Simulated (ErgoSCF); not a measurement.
**BH2Cl− (SMILES [BH2-]Cl): UB3LYP5/6-31+G(d) (spherical functions)**

What is the energy change on altering one bond length of BH2Cl− at UB3LYP5/6-31+G* (spherical functions)? 

The results are computed with ErgoSCF 3.8.

4 further runs of the same task are left out: 1 that didn't finish, 3 set aside as unsound or not needed.

## Step 1: Starting point

The species is BH2Cl− (4 atoms), meant as a doublet with charge -1. SMILES: `[BH2-]Cl`. Geometry: relaxed at GFN2-xTB.

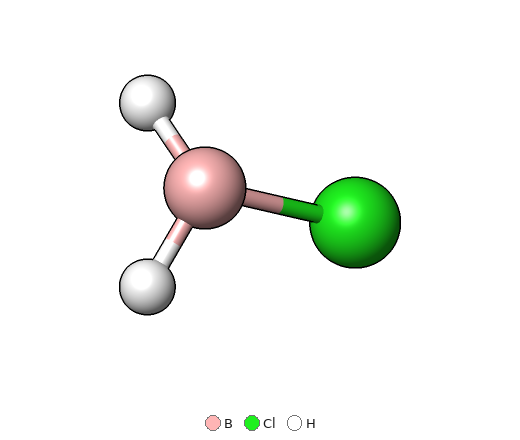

Viewed from a chosen angle; boron pink, chlorine green, hydrogen white.

## Step 2: The energy at UB3LYP5/6-31+G(d) (spherical functions)

molecule.xyz reads:

```xyz
4

B     -0.072740    -0.194320    -0.337270
Cl     1.390160     0.062360     0.884750
H     -0.963970    -0.752550     0.264630
H     -0.353460     0.884500    -0.812110
```

The basis set 6-31+G* is read from a file made from the Basis Set Exchange's data (not shown).

Run with:

```
$ ergo -m molecule.xyz -e 'set_nthreads(1)' -e 'spin_polarization = 1' -e 'basis = "6-31+G*"' -e 'scf.convergence_threshold = 1e-06' -e 'tmpdir = "."' -e 'charge = -1' -e 'scf.output_mulliken_pop = 1' -e 'scf.use_diagonalization = 1' -e 'scf.max_number_of_iterations = 150' -e 'run "B3LYP"'
```

Log:

```text
[...]
INDF Weighted mixed functional:
[...]
INSC Energy   1 =       -224.30865217199
[...]
INDE E_LUMO =          0.14275551600
[...]
INSC Energy  18 =       -486.17557266737  ( diff     -0.000000000028876 )
[...]
RESC CONVERGED after  18 iterations.
RESC FINAL ENERGY:       -486.17557266737
RESC FINAL <S2> =          0.75228043200
[...]
INSC SCF: dipole_moment_x [atomic units] =      -0.91276742
INSC SCF: dipole_moment_y [atomic units] =       0.38749396
INSC SCF: dipole_moment_z [atomic units] =       0.07089994
[...]
```

Wall time 23 s (1 thread of Intel Xeon at 2.50GHz (Skylake/Cascade Lake), shared host); peak memory 0.27 GiB.

## Step 3: The distorted shape

molecule.xyz reads:

```xyz
4

B      0.151837    -1.057380     0.042604
Cl     1.614737    -0.800700     1.264624
H     -0.739393    -1.615610     0.644504
H     -0.353460     0.884500    -0.812110
```

The basis set 6-31+G* is read from a file made from the Basis Set Exchange's data (not shown).

Run with:

```
$ ergo -m molecule.xyz -e 'set_nthreads(1)' -e 'scf.max_number_of_iterations = 150' -e 'spin_polarization = 1' -e 'basis = "6-31+G*"' -e 'scf.convergence_threshold = 1e-06' -e 'scf.output_mulliken_pop = 1' -e 'tmpdir = "."' -e 'scf.use_diagonalization = 1' -e 'charge = -1' -e 'run "B3LYP"'
```

Log:

```text
[...]
INDF Weighted mixed functional:
[...]
INSC Energy   1 =       -224.00698168290
[...]
INDE E_LUMO =          0.12320164426
[...]
INSC Energy  20 =       -486.09067594673  ( diff     -0.000000000087994 )
[...]
RESC CONVERGED after  20 iterations.
RESC FINAL ENERGY:       -486.09067594673
RESC FINAL <S2> =          0.75323025176
[...]
INSC SCF: dipole_moment_x [atomic units] =      -0.80587559
INSC SCF: dipole_moment_y [atomic units] =       0.61126510
INSC SCF: dipole_moment_z [atomic units] =      -0.02658352
[...]
```

Wall time 27 s (1 thread of Intel Xeon at 2.50GHz (Skylake/Cascade Lake), shared host); peak memory 0.27 GiB.

## Step 4: Summary of results

Level: UB3LYP5/6-31+G* (spherical functions).

```
                                                         quantity          value
                                        first shape: total energy  -486.17557 Eh
                                                first shape: ⟨S²⟩          0.752
                                    distorted shape: total energy  -486.09068 Eh
                                            distorted shape: ⟨S²⟩          0.753
energy change with the B1–H4 bond stretched from 1.212 to 2.181 Å       2.310 eV
```

**Reading.** With the B1–H4 bond stretched from 1.212 to 2.181 Å the energy rises by 2.31 eV (53 kcal/mol). The first shape isn't relaxed at this level, so the change isn't measured from a minimum.
